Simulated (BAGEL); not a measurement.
# One shape, several levels: HCN (hydrogen cyanide)

We compute a comparison of 4 runs (B3LYP/6-31G*, B3LYP/cc-pVTZ, PBE0/cc-pVTZ, RI-MP2/cc-pVTZ) of HCN (hydrogen cyanide). 

Program for the calculation: BAGEL 1.2.2.

3 further runs of the same task are left out: 3 set aside as unsound or not needed.

## 1. The structure to begin with

The species is HCN (3 atoms), meant as a singlet with charge 0. As SMILES, `C#N`. The shape is that of a PBE0-D4/def2-TZVP optimisation.

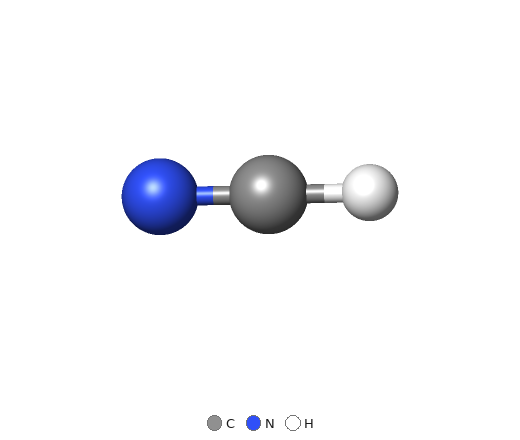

The structure, seen from a chosen angle (carbon grey, nitrogen blue, hydrogen white).

## 2. The energy at B3LYP/6-31G(d) (density fitting with qzvpp-jkfit, spherical functions) (run 1)

Contents of job.json:

```json
{ "bagel": [

{
  "title": "molecule",
  "basis": "6-31gs.json",
  "df_basis": "qzvpp-jkfit",
  "angstrom": true,
  "geometry": [
    { "atom": "C", "xyz": [   -0.005600,   -0.024400,   -0.005600 ] },
    { "atom": "N", "xyz": [    0.252000,    1.061000,    0.255200 ] },
    { "atom": "H", "xyz": [   -0.246400,   -1.036600,   -0.249500 ] }
  ]
},
{
  "title": "ks",
  "xc_func": "b3lyp",
  "charge": 0
},
{
  "title": "print",
  "file": "orbitals.molden",
  "orbitals": true
}

]}
```

The basis set 6-31G* is read from a file made from the Basis Set Exchange's data (not shown).

Command:

```bash
BAGEL_NUM_THREADS=1 BAGEL job.json > job.out
```

The program printed:

```text
* using 1 threads per process

  ===============================================================
  ===============================================================

  *** Geometry ***

  { "atom" : "C", "xyz" : [     -0.010582,     -0.046109,     -0.010582 ] },
  { "atom" : "N", "xyz" : [      0.476211,      2.004999,      0.482258 ] },
  { "atom" : "H", "xyz" : [     -0.465629,     -1.958890,     -0.471487 ] },

  Number of auxiliary basis functions:      170

  Since a DF basis is specified, we compute 2- and 3-index integrals:
    o Being stored without compression. Storage requirement is 0.001 GB

  Number of basis functions:       30
  Number of electrons      :       14

    * METHOD: MOLECULE                             0.02

  *** Kohn-Sham DFT ***

    * Removing 3573 points whose weight is below 1.00e-10
    * Grid points: 41145

  === Nuclear Repulsion ===
    24.0441685740

       - DIIS with orbital gradients will be used.

  === KS iteration (b3lyp / 6-31gs.json) ===
      0        -81.09912771          0.20066215           0.04
      1        -81.40855231          0.28714750           0.03
      2        -82.04288023          0.23101351           0.03
      3        -91.41189877          0.15775073           0.03
      4        -93.08233957          0.07364803           0.03
      5        -92.85205381          0.09841787           0.03
      6        -93.04828739          0.08122263           0.03
      7        -93.31351427          0.04486737           0.03
      8        -93.41832637          0.00485261           0.03
      9        -93.41957642          0.00041089           0.03
     10        -93.41958631          0.00001468           0.03
     11        -93.41958633          0.00000514           0.03
     12        -93.41958633          0.00000104           0.03
     13        -93.41958633          0.00000012           0.03
     14        -93.41958633          0.00000001           0.03
     15        -93.41958633          0.00000000           0.03
    * SCF iteration converged.

    * Permanent dipole moment:
           (    0.256659,     1.080307,     0.259898) a.u.

    * METHOD: KS                                   0.52

    * METHOD: PRINT                                0.00

  ===============================================================
```

It took 0.68 s on 1 thread of Arm Neoverse V2, shared host.

## 3. The energy at B3LYP/cc-pVTZ (density fitting with qzvpp-jkfit) (run 2)

Contents of calc.json:

```json
{ "bagel" : [

{
  "title" : "molecule",
  "basis" : "cc-pvtz.json",
  "df_basis" : "qzvpp-jkfit",
  "angstrom" : true,
  "geometry" : [
    { "atom" : "C", "xyz" : [      -0.005600,      -0.024400,      -0.005600 ] },
    { "atom" : "N", "xyz" : [       0.252000,       1.061000,       0.255200 ] },
    { "atom" : "H", "xyz" : [      -0.246400,      -1.036600,      -0.249500 ] }
  ]
},

{ "title" : "ks", "xc_func" : "b3lyp" },

{ "title" : "print", "file" : "orbitals.molden", "orbitals" : true }

]}
```

The basis set cc-pVTZ is read from a file made from the Basis Set Exchange's data (not shown).

Command:

```bash
BAGEL_NUM_THREADS=1 BAGEL calc.json > calc.out
```

The program printed:

```text
* using 1 threads per process

  ===============================================================
  ===============================================================

  *** Geometry ***

  { "atom" : "C", "xyz" : [     -0.010582,     -0.046109,     -0.010582 ] },
  { "atom" : "N", "xyz" : [      0.476211,      2.004999,      0.482258 ] },
  { "atom" : "H", "xyz" : [     -0.465629,     -1.958890,     -0.471487 ] },

  Number of auxiliary basis functions:      170

  Since a DF basis is specified, we compute 2- and 3-index integrals:
    o Being stored without compression. Storage requirement is 0.007 GB

  Number of basis functions:       74
  Number of electrons      :       14

    * METHOD: MOLECULE                             0.03

  *** Kohn-Sham DFT ***

    * Removing 3573 points whose weight is below 1.00e-10
    * Grid points: 41145

  === Nuclear Repulsion ===
    24.0441685740

       - DIIS with orbital gradients will be used.

  === KS iteration (b3lyp / cc-pvtz.json) ===
      0        -73.40836839          0.14472694           0.07
      1        -79.22417617          0.20636196           0.06
      2        -80.41370945          0.15924419           0.06
      3        -90.97071609          0.11018054           0.06
      4        -93.19053874          0.03767703           0.06
      5        -92.92441045          0.06320523           0.06
      6        -92.97481336          0.06035116           0.06
      7        -93.37326169          0.02544455           0.06
      8        -93.46020642          0.00203734           0.06
      9        -93.46129627          0.00074528           0.06
     10        -93.46137317          0.00003933           0.06
     11        -93.46137338          0.00000320           0.06
     12        -93.46137338          0.00000021           0.06
     13        -93.46137338          0.00000004           0.06
     14        -93.46137338          0.00000001           0.06
     15        -93.46137338          0.00000000           0.06
    * SCF iteration converged.

    * Permanent dipole moment:
           (    0.264257,     1.112288,     0.267593) a.u.

    * METHOD: KS                                   1.04

    * METHOD: PRINT                                0.01

  ===============================================================
```

Wall time 1.2 s (1 thread of Arm Neoverse V2, shared host); peak memory 0.16 GiB.

Run 3 isn't shown in full; the table further down has it.

## 4. The energy at RI-MP2/cc-pVTZ (density fitting with qzvpp-jkfit) (run 4)

Contents of job.json:

```json
{ "bagel": [

{
  "title": "molecule",
  "basis": "cc-pvtz.json",
  "df_basis": "qzvpp-jkfit",
  "angstrom": "true",
  "geometry": [
    { "atom": "C", "xyz": [   -0.005600,   -0.024400,   -0.005600 ] },
    { "atom": "N", "xyz": [    0.252000,    1.061000,    0.255200 ] },
    { "atom": "H", "xyz": [   -0.246400,   -1.036600,   -0.249500 ] }
  ]
},
{
  "title": "hf"
},
{
  "title": "mp2",
  "ncore": 2
}

]}
```

The basis set cc-pVTZ is read from a file made from the Basis Set Exchange's data (not shown).

Command:

```bash
BAGEL_NUM_THREADS=1 BAGEL job.json > job.out
```

The program printed:

```text
* using 1 threads per process

  ===============================================================
  ===============================================================

  *** Geometry ***

  { "atom" : "C", "xyz" : [     -0.010582,     -0.046109,     -0.010582 ] },
  { "atom" : "N", "xyz" : [      0.476211,      2.004999,      0.482258 ] },
  { "atom" : "H", "xyz" : [     -0.465629,     -1.958890,     -0.471487 ] },

  Number of auxiliary basis functions:      170

  Since a DF basis is specified, we compute 2- and 3-index integrals:
    o Being stored without compression. Storage requirement is 0.007 GB

  Number of basis functions:       74
  Number of electrons      :       14

    * METHOD: MOLECULE                             0.03

  *** RHF ***

  === Nuclear Repulsion ===
    24.0441685740

      * DIIS with orbital gradients will be used.

  === RHF iteration (cc-pvtz.json) ===
      0        -92.82017172          0.02276136           0.00
      1        -92.86025993          0.01885825           0.00
      2        -92.90757022          0.00236956           0.00
      3        -92.90882262          0.00071052           0.00
      4        -92.90891847          0.00012414           0.00
      5        -92.90892551          0.00002888           0.00
      6        -92.90892579          0.00000392           0.00
      7        -92.90892580          0.00000199           0.00
      8        -92.90892580          0.00000017           0.00
      9        -92.90892580          0.00000002           0.00
     10        -92.90892580          0.00000001           0.00
    * SCF iteration converged.

    * Permanent dipole moment:
           (    0.288226,     1.213221,     0.291862) a.u.

    * METHOD: HF                                   0.09

  *** RHF ***

  === Nuclear Repulsion ===
    24.0441685740

      * DIIS with orbital gradients will be used.

  === RHF iteration (cc-pvtz.json) ===
      0        -92.90892580          0.00000000           0.00
    * SCF iteration converged.

    * Permanent dipole moment:
           (    0.288226,     1.213221,     0.291862) a.u.

  === DF-MP2 calculation ===

    * freezing 2 orbitals
    * 3-index integral transformation done
    * assembly done

      MP2 correlation energy:   -0.3436952467      0.00

      MP2 total energy:        -93.2526210446

    * METHOD: MP2                                  0.01

  ===============================================================
```

Wall time 0.28 s (1 thread of Arm Neoverse V2, shared host).

## 5. Overview of the runs

```
run                                                                 level  frozen core orbitals  energy (Eh)  dipole moment (D)  HOMO energy (eV)  LUMO energy (eV)  wall time
  1  B3LYP/6-31G* (density fitting with qzvpp-jkfit, spherical functions)                     –   -93.419586               2.90             -9.83              0.68     0.68 s
  2                      B3LYP/cc-pVTZ (density fitting with qzvpp-jkfit)                     –   -93.461373               2.98            -10.12              0.11      1.2 s
  3                       PBE0/cc-pVTZ (density fitting with qzvpp-jkfit)                     –   -93.342317               2.99            -10.40              0.43      1.2 s
  4                     RI-MP2/cc-pVTZ (density fitting with qzvpp-jkfit)                     2   -93.252621                  –                 –                 –     0.28 s
```

## 6. Outcome

| quantity | value |
| --- | --- |
| run 4: total energy | -93.25262 Eh |
| run 4: correlation energy (2 core orbitals frozen) | -343.7 mEh |

**Reading.** Over runs 1, 2, 3 the dipole moment (its size) runs from 2.90 D (B3LYP/6-31G*) to 2.99 D (PBE0/cc-pVTZ). The two ends differ in method and basis. Over runs 1, 2, 3 the HOMO–LUMO gap runs from 10.23 eV (B3LYP/cc-pVTZ) to 10.83 eV (PBE0/cc-pVTZ). Totals of different functionals can't be ranked against each other. All runs together took 3.4 s, the longest 1.2 s.
